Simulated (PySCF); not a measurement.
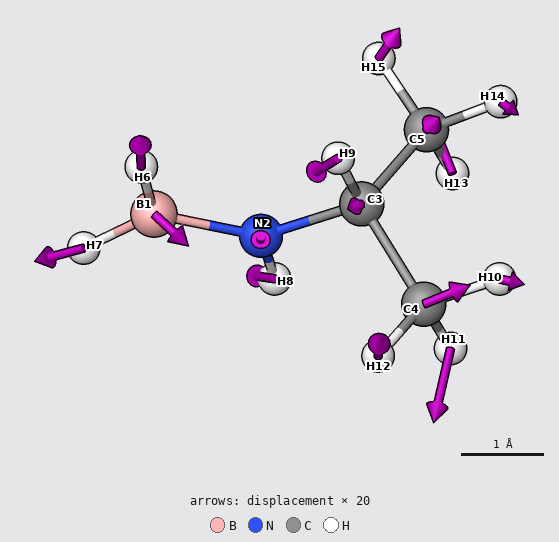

This is a relaxation of C$_{3}$H$_{10}$BN. The starting structure is drawn; purple arrows show the displacements, 20 times their true length. The two geometries are superimposed by the best rigid fit.

A ball-and-stick model, seen at a tilt.

The start comes from GFN2-xTB. Its atoms were then displaced at random by about 0.01 Å.

Computed with PBE0-D3(BJ)/def2-SVP geometry optimisation, gas phase in PySCF. 

**Describe the change and its energy.**

The energy falls by 12.7 kJ/mol in 9 geometry steps. The largest move after the best rigid fit is that of H11, 0.052 Å. Largest moves by element: H 0.052 Å, C 0.033 Å, B 0.030 Å, N 0.016 Å. Among the contacts that change: B1–H7 1.161 → 1.210 Å, B1–H6 1.165 → 1.211 Å, C4–H12 1.067 → 1.100 Å, C3–H9 1.128 → 1.102 Å. Among the angles between lasting bonds that change: H11–C4–H12 110.6° → 107.9°, H13–C5–H15 110.2° → 108.0°, C3–C4–H10 108.9° → 111.1°. The run took 44 s on 1 thread of Arm Neoverse V1 (shared host).
